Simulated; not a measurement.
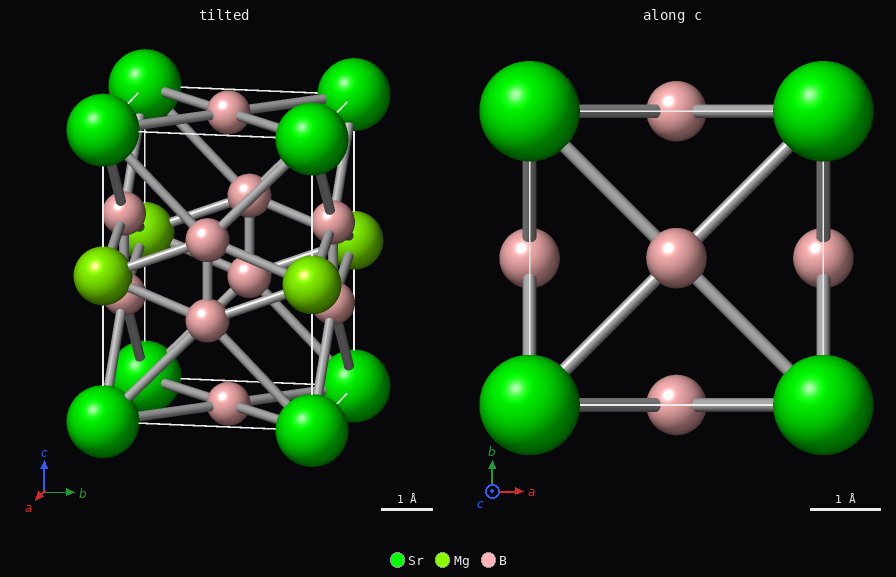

This ball-and-stick model is shown slightly off an axis and along the c axis. The conventional unit cell is outlined; an atom on or near a face, edge or corner is repeated at each equivalent position. Cell: a = 4.25 Å, b = 4.25 Å, c = 5.95 Å, α = 90.00°, β = 90.00°, γ = 90.00°.

The initial geometry was a structure type filled with these elements by a generator (whether the compound takes this form wasn't checked). Earlier steps of the study may have refined or changed the cell and positions. A calculation with the program used it as input.

Q: Explain the picture.

A: Formula: SrMgB$_{5}$. Space group: P4/mmm (No. 123). Lattice: primitive tetragonal. It has 7 atoms to the cell (1 Sr, 1 Mg, 5 B). Each Mg has eight B at about 2.3 Å. B takes two kinds of site: 4i with two Sr, two Mg and one B (about 3.0 Å to Sr, 2.3 Å to Mg, 1.6 Å to B); 1c with four Sr in a square planar arrangement at about 3.0 Å. The bonds build a three-dimensional framework.

Level of theory and settings: DFT PBE, scalar-relativistic, plane waves, PAW, plane-wave cutoff 420 eV, the zone sampled with 10×10×6 points, Gaussian smearing of 0.1 eV, no spin polarisation.

Q: Predict the gap.

A: A metal: bands cross the Fermi level.

Q: What does a Bader analysis give?

A: Sr +1.26 e; Mg +1.54 e; B -0.63 to -0.28 e.

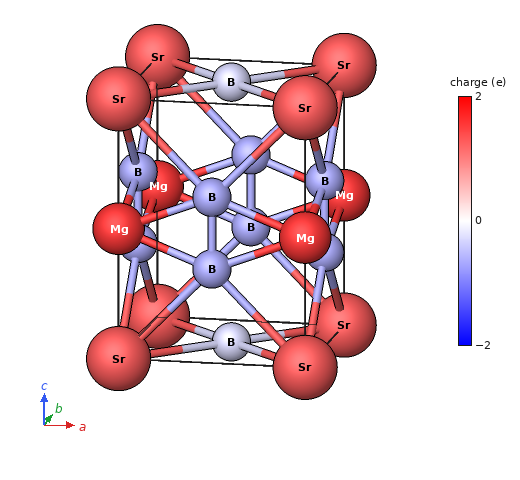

The atoms coloured by those charges. The run's cell of 7 atoms is drawn.

Q: Does the calculation find this structure at rest?

A: Yes. The largest force is 0.01 eV/Å. The pressure is 0.0 GPa, close to zero.

Time and hardware: the PBE single point behind this (7 atoms in its input) took 85 s (wall time) on one thread of Arm Neoverse V2, with a peak memory of 0.57 GiB. Launch command: `dft run input.yaml --threads 1 --pin off --max-ram 2048MiB --backend cpu --events-out ev --progress --plain --runs-dir out`. The host was shared with other jobs. The program was a development build.
